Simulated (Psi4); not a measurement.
# Single-point calculation, with input and output: C4H9Zn

- system: C4H9Zn, multiplicity 2
- method: wB97X-D/def2-SVP, UKS (Psi4 1.11)

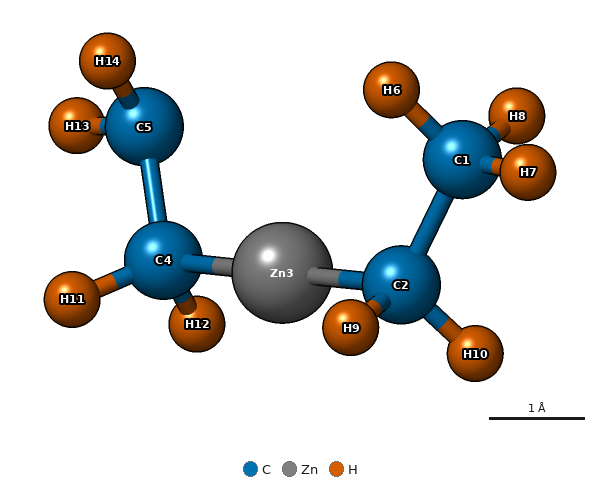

Figure 1. The structure (ball-and-stick view, seen at a tilt; atoms are numbered from 1 in the order of the input). Sticks mark near contacts. Bond lengths as drawn: C–C 1.53 Å, C–H 1.09 to 1.10 Å and C–Zn 1.96 Å.

Input file (job.dat):
```
memory 1.6 GB

molecule mol {
  0 2
  C      0.235270     1.980200     1.807360
  C      1.039000     0.686130     1.679060
  Zn     0.521310    -0.479880     0.193880
  C      0.000380    -1.642790    -1.292580
  C     -1.157340    -1.131600    -2.150140
  H     -0.830540     1.786550     1.957870
  H      0.570280     2.589730     2.654020
  H      0.320050     2.604740     0.913570
  H      0.961770     0.105170     2.605510
  H      2.104800     0.917890     1.568710
  H     -0.247790    -2.627070    -0.878570
  H      0.885570    -1.805020    -1.918630
  H     -1.402420    -1.823120    -2.963990
  H     -2.070730    -0.994400    -1.564490
  units angstrom
  symmetry c1
}

set basis def2-SVP
set reference uks

energy("wb97x-d")
```

Hardware: 1 thread of AMD EPYC (Zen 3), 128 GiB of memory available, shared host.

Run as:
```bash
psi4 -i job.dat -o job.out -n 1
```

Output:
```
Psi4 1.11 release

   => Loading Basis Set <=

    Name: DEF2-SVP
    Role: ORBITAL
    Keyword: BASIS

   => WB97X-D: Empirical Dispersion <=

    Chai and Head-Gordon Dispersion Correction

        s6 =       1.000000

         ---------------------------------------------------------
                                   SCF
                              UKS Reference
                        1 Threads,   1525 MiB Core
         ---------------------------------------------------------

  ==> Geometry <==

    Molecular point group: c1
    Full point group: C1

    Geometry (in Angstrom), charge = 0, multiplicity = 2:

       Center              X                  Y                   Z               Mass
    ------------   -----------------  -----------------  -----------------  -----------------
         C           -0.054217713130     2.238173343312     1.680817740213    12.000000000000
         C            0.749512286870     0.944103343312     1.552517740213    12.000000000000
         ZN           0.231822286870    -0.221906656688     0.067337740213    63.929142010000
         C           -0.289107713130    -1.384816656688    -1.419122259787    12.000000000000
         C           -1.446827713130    -0.873626656688    -2.276682259787    12.000000000000
         H           -1.120027713130     2.044523343312     1.831327740213     1.007825032230
         H            0.280792286870     2.847703343312     2.527477740213     1.007825032230
         H            0.030562286870     2.862713343312     0.787027740213     1.007825032230
         H            0.672282286870     0.363143343312     2.478967740213     1.007825032230
         H            1.815312286870     1.175863343312     1.442167740213     1.007825032230
         H           -0.537277713130    -2.369096656688    -1.005112259787     1.007825032230
         H            0.596082286870    -1.547046656688    -2.045172259787     1.007825032230
         H           -1.691907713130    -1.565146656688    -3.090532259787     1.007825032230
         H           -2.360217713130    -0.736426656688    -1.691032259787     1.007825032230

  Running in c1 symmetry.

  Rotational constants: A =      0.30696  B =      0.05165  C =      0.04549 [cm^-1]
  Rotational constants: A =   9202.41341  B =   1548.52418  C =   1363.65265 [MHz]
  Nuclear repulsion =  307.602062341448004

  Charge       = 0
  Multiplicity = 2
  Electrons    = 63
  Nalpha       = 32
  Nbeta        = 31

  ==> Algorithm <==

  SCF Algorithm Type is DF.
  DIIS enabled.
  MOM disabled.
  Fractional occupation disabled.
  Guess Type is SAD.
  Energy threshold   = 1.00e-06
  Density threshold  = 1.00e-06
  Integral threshold = 1.00e-12

  ==> Primary Basis <==

  Basis Set: DEF2-SVP
    Blend: DEF2-SVP
    Number of shells: 62
    Number of basis functions: 132
    Number of Cartesian functions: 141
    Spherical Harmonics?: true
    Max angular momentum: 3

  ==> DFT Potential <==

   => LibXC <=

    Version 7.1.2

   => Composite Functional: WB97X-D <=

    wB97X-D Hyb-GGA Exchange-Correlation Functional

    Deriv               =              1
    GGA                 =           TRUE
    Meta                =          FALSE

    Exchange Hybrid     =           TRUE
    MP2 Hybrid          =          FALSE

   => Exchange-Correlation Functionals <=

    1.0000   wB97X-D range-separated functional

   => Exact (HF) Exchange <=

    0.7780            HF,LR [omega = 0.2000]
    0.2220               HF

   => LibXC Density Thresholds  <==

    XC_HYB_GGA_XC_WB97X_D:  1.00E-14

   => Molecular Quadrature <=

    Radial Scheme          =       TREUTLER
    Pruning Scheme         =           NONE
    Nuclear Scheme         =       TREUTLER

    Blocking Scheme        =         OCTREE
    BS radius alpha        =              1
    Pruning alpha          =              1
    Radial Points          =             75
    Spherical Points       =            302
    Total Points           =         301142
    Total Blocks           =           2242
    Max Points             =            256
    Max Functions          =            127
    Weights Tolerance      =       1.00E-15

   => Loading Basis Set <=

    Name: (DEF2-SVP AUX)
    Role: JKFIT
    Keyword: DF_BASIS_SCF

  ==> Integral Setup <==

  DFHelper Memory: AOs need 0.265 GiB; user supplied 0.428 GiB.
  SCF_SUBTYPE=INCORE selected. In-core MEM_DF algorithm will be used.
  Using in-core AOs.

  ==> MemDFJK: Density-Fitted J/K Matrices <==

    J tasked:                   Yes
    K tasked:                   Yes
    wK tasked:                  Yes
    Omega:                2.000E-01
    Memory [MiB]:               438
    Algorithm:                 Core
    Schwarz Cutoff:           1E-12
    Mask sparsity (%):       9.3893
    Fitting Condition:        1E-10

   => Auxiliary Basis Set <=

  Basis Set: (DEF2-SVP AUX)
    Blend: DEF2-UNIVERSAL-JKFIT
    Number of shells: 212
    Number of basis functions: 726
    Number of Cartesian functions: 913
    Spherical Harmonics?: true
    Max angular momentum: 6

  Cached 100.0% of DFT collocation blocks in 0.689 [GiB].

  Minimum eigenvalue in the overlap matrix is 3.9927051101E-03.
  Reciprocal condition number of the overlap matrix is 6.7613751185E-04.
    Using symmetric orthogonalization.

  ==> Pre-Iterations <==

  SCF Guess: Superposition of Atomic Densities via on-the-fly atomic UHF (no occupation information).

   -------------------------
    Irrep   Nso     Nmo
   -------------------------
     A        132     132
   -------------------------
    Total     132     132
   -------------------------

  ==> Iterations <==

                           Total Energy        Delta E     RMS |[F,P]|

   @DF-UKS iter SAD: -1932.76972742141652   -1.93277e+03   0.00000e+00
   @DF-UKS iter   1: -1934.85227220900560   -2.08254e+00   1.73658e-02 ADIIS/DIIS
   @DF-UKS iter   2: -1889.53965034457337    4.53126e+01   4.37258e-02 ADIIS/DIIS
   @DF-UKS iter   3: -1936.58152114056838   -4.70419e+01   3.97443e-03 ADIIS/DIIS
   @DF-UKS iter   4: -1936.71269907615874   -1.31178e-01   3.43872e-03 ADIIS/DIIS
   @DF-UKS iter   5: -1936.77999657497548   -6.72975e-02   8.80329e-04 ADIIS/DIIS
   @DF-UKS iter   6: -1936.78376672020636   -3.77015e-03   1.48182e-04 ADIIS/DIIS
   @DF-UKS iter   7: -1936.78393512310345   -1.68403e-04   5.69167e-05 DIIS
   @DF-UKS iter   8: -1936.78395804060256   -2.29175e-05   1.13797e-05 DIIS
   @DF-UKS iter   9: -1936.78396042329996   -2.38270e-06   4.76400e-06 DIIS
   @DF-UKS iter  10: -1936.78396116876115   -7.45461e-07   2.08732e-06 DIIS
   @DF-UKS iter  11: -1936.78396136114111   -1.92380e-07   9.63791e-07 DIIS
  Energy and wave function converged.

  ==> Post-Iterations <==

   Electrons on quadrature grid:
      Nalpha   =   32.0000027794 ; deviation = 2.779e-06
      Nbeta    =   31.0000014507 ; deviation = 1.451e-06
      Ntotal   =   63.0000042301 ; deviation = 4.230e-06

   @Spin Contamination Metric:   3.607875717E-03
   @S^2 Expected:                7.500000000E-01
   @S^2 Observed:                7.536078757E-01
   @S   Expected:                5.000000000E-01
   @S   Observed:                5.000000000E-01

    Orbital Energies [Eh]
    ---------------------

    Alpha Occupied:

       1A   -347.514380     2A    -42.388429     3A    -37.360114
       4A    -37.359874     5A    -37.358457     6A    -10.302751
       7A    -10.282071     8A    -10.275358     9A    -10.269036
      10A     -4.927647    11A     -3.313635    12A     -3.313151
      13A     -3.308505    14A     -0.828957    15A     -0.825204
      16A     -0.687242    17A     -0.675322    18A     -0.582384
      19A     -0.579428    20A     -0.578455    21A     -0.578224
      22A     -0.577713    23A     -0.510239    24A     -0.501558
      25A     -0.489401    26A     -0.481523    27A     -0.442036
      28A     -0.435296    29A     -0.412664    30A     -0.374682
      31A     -0.321729    32A     -0.290431

    Alpha Virtual:

      33A      0.076544    34A      0.107037    35A      0.123236
      36A      0.164196    37A      0.198961    38A      0.204041
      39A      0.206318    40A      0.212076    41A      0.224041
      42A      0.236074    43A      0.237059    44A      0.250247
      45A      0.266688    46A      0.321092    47A      0.336818
      48A      0.475428    49A      0.512761    50A      0.528227
      51A      0.549558    52A      0.561371    53A      0.578855
      54A      0.605561    55A      0.634837    56A      0.660241
      57A      0.670636    58A      0.678165    59A      0.731245
      60A      0.744135    61A      0.753195    62A      0.767419
      63A      0.777710    64A      0.784885    65A      0.788768
      66A      0.792059    67A      0.797110    68A      0.804749
      69A      0.816041    70A      0.821565    71A      0.920815
      72A      1.022359    73A      1.093181    74A      1.203558
      75A      1.215534    76A      1.269137    77A      1.295824
      78A      1.420821    79A      1.435645    80A      1.442460
      81A      1.466278    82A      1.491797    83A      1.525178
      84A      1.558791    85A      1.603494    86A      1.643624
      87A      1.700381    88A      1.752220    89A      1.780946
      90A      1.831006    91A      1.846167    92A      1.861753
      93A      1.874493    94A      1.900917    95A      1.917319
      96A      1.935478    97A      1.943622    98A      1.958818
      99A      1.992030   100A      2.023510   101A      2.048510
     102A      2.076417   103A      2.134524   104A      2.185363
     105A      2.248773   106A      2.307592   107A      2.342679
     108A      2.365222   109A      2.435199   110A      2.488903
     111A      2.504498   112A      2.548663   113A      2.572952
     114A      2.621980   115A      2.664423   116A      2.698573
     117A      2.827188   118A      2.883434   119A      2.939602
     120A      2.964955   121A      3.047499   122A      3.049350
     123A      3.076956   124A      3.103724   125A      3.140247
     126A      6.626449   127A      6.626483   128A      6.631424
     129A      6.631919   130A      6.638248   131A      6.638976
     132A      6.650056

    Beta Occupied:

       1A   -347.514346     2A    -42.388415     3A    -37.360101
       4A    -37.359862     5A    -37.358444     6A    -10.290236
       7A    -10.282072     8A    -10.275439     9A    -10.268979
      10A     -4.927605    11A     -3.313642    12A     -3.313133
      13A     -3.308442    14A     -0.827829    15A     -0.807087
      16A     -0.685390    17A     -0.655846    18A     -0.582036
      19A     -0.579060    20A     -0.578294    21A     -0.578177
      22A     -0.576659    23A     -0.509075    24A     -0.492123
      25A     -0.488036    26A     -0.463936    27A     -0.439548
      28A     -0.427907    29A     -0.412514    30A     -0.371071
      31A     -0.309100

    Beta Virtual:

      32A      0.015994    33A      0.077151    34A      0.108725
      35A      0.123998    36A      0.165798    37A      0.200407
      38A      0.204598    39A      0.208920    40A      0.213188
      41A      0.226314    42A      0.238756    43A      0.241925
      44A      0.250316    45A      0.269937    46A      0.325188
      47A      0.345718    48A      0.477535    49A      0.513477
      50A      0.530020    51A      0.556168    52A      0.562339
      53A      0.601434    54A      0.626193    55A      0.649596
      56A      0.666445    57A      0.675460    58A      0.690739
      59A      0.736202    60A      0.749712    61A      0.760793
      62A      0.770294    63A      0.779329    64A      0.786720
      65A      0.792173    66A      0.794876    67A      0.802470
      68A      0.808364    69A      0.824423    70A      0.825227
      71A      0.920989    72A      1.024639    73A      1.094469
      74A      1.208050    75A      1.217418    76A      1.281331
      77A      1.303635    78A      1.421347    79A      1.439155
      80A      1.443151    81A      1.466322    82A      1.494394
      83A      1.534930    84A      1.561635    85A      1.609944
      86A      1.643633    87A      1.728698    88A      1.754884
      89A      1.783582    90A      1.833609    91A      1.846987
      92A      1.864696    93A      1.876350    94A      1.903779
      95A      1.932376    96A      1.938212    97A      1.944539
      98A      1.964184    99A      1.994381   100A      2.035778
     101A      2.053237   102A      2.091951   103A      2.141602
     104A      2.197303   105A      2.259695   106A      2.318461
     107A      2.344586   108A      2.369857   109A      2.457467
     110A      2.493991   111A      2.515190   112A      2.548912
     113A      2.587780   114A      2.622073   115A      2.667232
     116A      2.712249   117A      2.829563   118A      2.895679
     119A      2.952734   120A      2.965764   121A      3.049204
     122A      3.062313   123A      3.077002   124A      3.114683
     125A      3.140435   126A      6.626466   127A      6.626501
     128A      6.631432   129A      6.631924   130A      6.638242
     131A      6.638975   132A      6.650047

    Final Occupation by Irrep:
              A
    DOCC [    31 ]
    SOCC [     1 ]
    NA   [    32 ]
    NB   [    31 ]

  @DF-UKS Final Energy: -1936.78396136114111

   => Energetics <=

    Nuclear Repulsion Energy =            307.6020623414480042
    One-Electron Energy =               -3304.9370868065775539
    Two-Electron Energy =                1130.6035299387392570
    DFT Exchange-Correlation Energy =     -70.0469701298635528
    Empirical Dispersion Energy =          -0.0054967048869491
    VV10 Nonlocal Energy =                  0.0000000000000000
    Total Energy =                      -1936.7839613611411096

  UHF NO Occupations:
  HONO-2 :   30  A 1.9995610
  HONO-1 :   31  A 1.9992815
  HONO-0 :   32  A 1.0000000
  LUNO+0 :   33  A 0.0007185
  LUNO+1 :   34  A 0.0004390
  LUNO+2 :   35  A 0.0003954
  LUNO+3 :   36  A 0.0002328

Computation Completed

Properties will be evaluated at   0.000000,   0.000000,   0.000000 [a0]

Properties computed using the SCF density matrix

 Multipole Moments:

 ------------------------------------------------------------------------------------
     Multipole            Electronic (a.u.)      Nuclear  (a.u.)        Total (a.u.)
 ------------------------------------------------------------------------------------

 L = 1.  Multiply by 2.5417464519 to convert [e a0] to [Debye]
 Dipole X            :          3.1411224           -3.0303193            0.1108031
 Dipole Y            :         -3.9815535            3.7077005           -0.2738530
 Dipole Z            :         -0.6809906            0.9078955            0.2269050
 Magnitude           :                                                    0.3725032

 ------------------------------------------------------------------------------------

	total time  =         33 seconds =       0.55 minutes

    Psi4 run time: 0:00:33.14
```

Results in brief:

| quantity | value |
| --- | --- |
| outcome | converged |
| total energy | −1936.783961 hartree |
| dispersion energy | −0.005497 hartree |
| basis functions | 132 |
| ⟨S²⟩ | 0.754 |
| dipole moment | 0.95 D |
| wall time | 35 s |
| peak memory | 1.2 GiB |
